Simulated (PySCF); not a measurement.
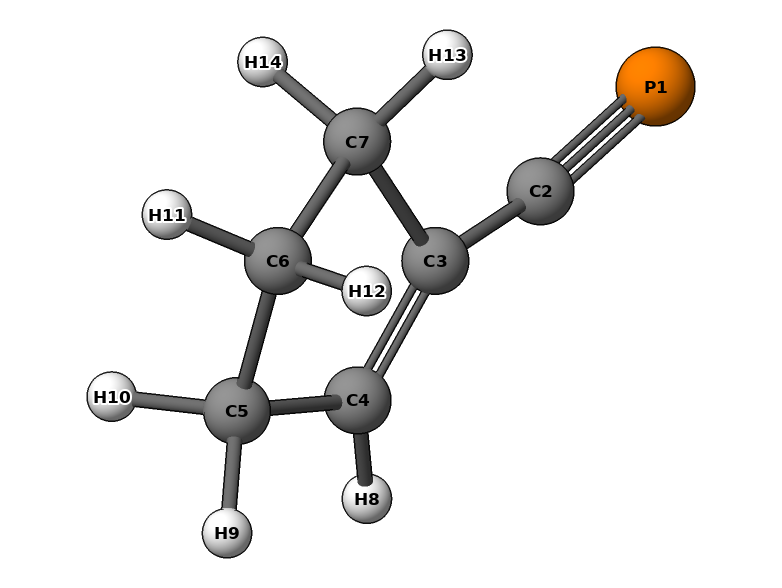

The questions are on isotropic NMR shieldings of the C atoms. Geometry: a distorted geometry made from a computed GFN2-xTB structure, not a minimum. Level of theory: GIAO PBE0/pcSseg-1 NMR shielding, non-relativistic, gas phase (PySCF 2.14.0).

Give the isotropic NMR shieldings of the C atoms atom by atom.

```tsv
atom	σ (ppm)
C2	19.0
C3	51.2
C4	39.1
C5	140.2
C6	156.6
C7	124.4
```

Run time: the PBE0/pcSseg-1 NMR shielding run behind this (14 atoms in its input) took 55 s on one thread (processor not recorded).
